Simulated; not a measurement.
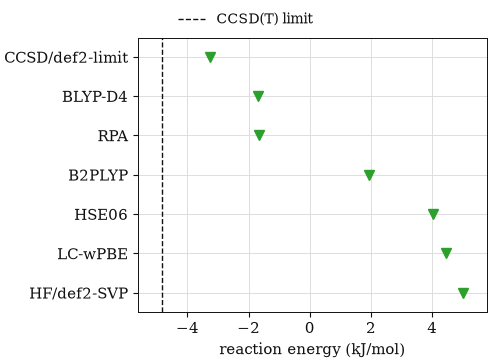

Electronic reaction energy of SnH₃OBr ([OH][SnH2][Br]) + CH₄O (CO) → CH₅BrOSn (C[O][SnH2][Br]) + H₂O (O) (SMILES in brackets) at several levels (functionals in def2-TZVPP unless a basis is named), isolated molecules at PBE0-D4 triple-zeta geometries, minima by their frequencies, no zero-point or thermal terms. The line is frozen-core CCSD(T) at the basis limit (MP2 extrapolated from triple and quadruple zeta, plus CCSD(T) less MP2 in a smaller set). RPA and B2PLYP hold a correlation term that converges slowly with the basis, so part of the distance to the limit is basis error. No dispersion term is added to B2PLYP, HSE06 and LC-wPBE. The distance of HF/def2-SVP to the limit includes basis error. Core potentials past Kr.

What range do the values span, the line included?

From −4.8 kJ/mol (CCSD(T) limit) to 5.0 kJ/mol (HF/def2-SVP).

Give the values.

```csv
level,kJ/mol,less CCSD(T) limit
CCSD/def2-limit,−3.3,1.6
BLYP-D4,−1.7,3.1
RPA,−1.7,3.2
B2PLYP,1.9,6.8
HSE06,4.0,8.8
LC-wPBE,4.4,9.3
HF/def2-SVP,5.0,9.8
CCSD(T) limit,−4.8,0.0
```

Caveats: no scalar relativity up to krypton; outer-core shells are correlated without core-valence functions, which makes the correlated values less sure; spin-orbit coupling is left out, and with Sn it can shift these values; one conformer of each flexible molecule.
